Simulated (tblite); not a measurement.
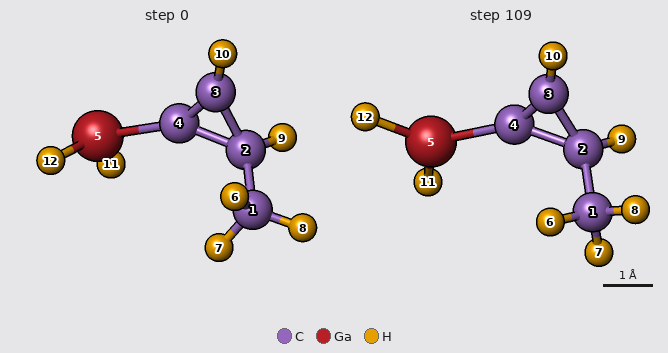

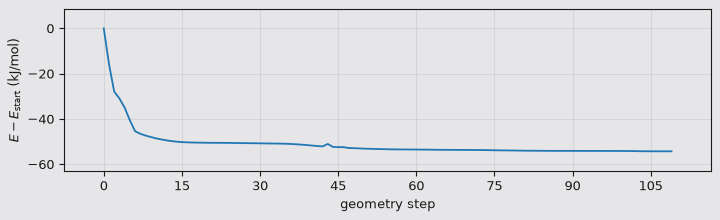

First and last geometry of a relaxation of C4H7Ga, with the history of the run. Style: ball-and-stick. Shown at a tilt.

These are results of tblite, GFN2-xTB geometry optimisation, gas phase, not measurements. 

Q: What do the curves and the structures tell?

A: It converged. After 109 geometry steps the energy has fallen by 54.3 kJ/mol. The largest moves after the best rigid fit, 1.01 Å, are those of H7 and H12. By element the largest moves are H 1.01 Å, Ga 0.17 Å, C 0.14 Å. Some distances before and after: Ga5–H12 1.468 → 1.573 Å, Ga5–H11 1.655 → 1.571 Å, C2–C4 1.490 → 1.532 Å, C4–Ga5 2.003 → 1.970 Å. Bond angles that change, for instance: C4–Ga5–H12 104.0° → 120.7°, H11–Ga5–H12 127.4° → 118.2°, C4–Ga5–H11 113.3° → 121.1°. Among other motions, torsion angles change about C1–C2 by about 40°. Cost: 0.47 s on 1 thread of Arm Neoverse V1, with other jobs on the host.

```tsv
step	E − E(0), kJ/mol
0	0.00
1	-15.72
2	-27.90
3	-30.92
4	-34.95
5	-40.51
6	-45.37
7	-46.53
8	-47.30
9	-47.94
10	-48.54
15	-50.20
20	-50.50
26	-50.63
31	-50.79
36	-51.04
41	-51.92
46	-52.44
52	-53.24
57	-53.44
62	-53.53
67	-53.63
73	-53.72
78	-53.90
83	-54.03
88	-54.08
93	-54.10
99	-54.12
104	-54.25
109	-54.27
```
